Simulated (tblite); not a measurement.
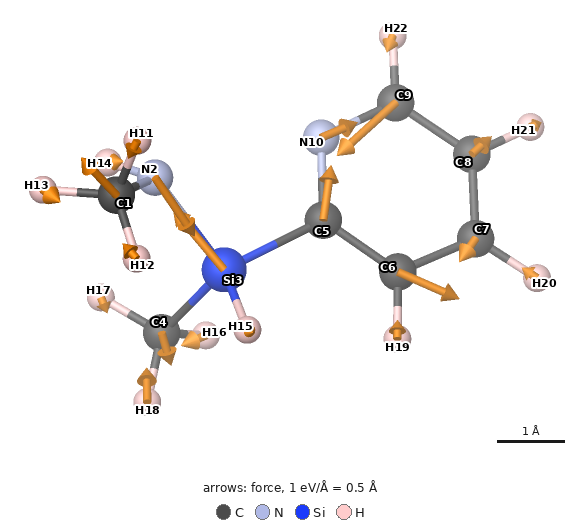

Starting geometry of C7H12N2Si with the computed forces as orange arrows. The picture is a ball-and-stick view, seen at a tilt.

These are results of tblite 0.8.0, GFN2-xTB geometry optimisation, gas phase, not measurements. 

> What follows when this structure is relaxed?

It isn't relaxed: the largest force vector, on C9, is 2.73 eV/Å. The final displacements have little in common with the starting forces (cosine between the two patterns 0.14). The largest move after the best rigid fit is that of H14, 1.58 Å. Largest moves by element: H 1.58 Å, N 0.49 Å, C 0.49 Å, Si 0.25 Å. Among the contacts that change: N2–Si3 1.802 → 1.710 Å, C9–N10 1.372 → 1.320 Å, Si3–C5 1.849 → 1.891 Å, C4–H18 1.125 → 1.086 Å. Bond angles that change, for instance: C1–N2–Si3 110.1° → 125.7°, N2–Si3–C4 107.3° → 115.7°, Si3–C5–C6 116.2° → 122.1°. Among other motions, torsion angles change about Si3–C4 by about 55°. After 226 geometry steps the energy has fallen by 22.0 kcal/mol.

Timing: the GFN2-xTB geometry optimisation behind this (22 atoms in its input) took 2.4 s on one thread of Arm Neoverse V1, with a peak memory of 0.18 GiB. The host was shared, so the time is rough.
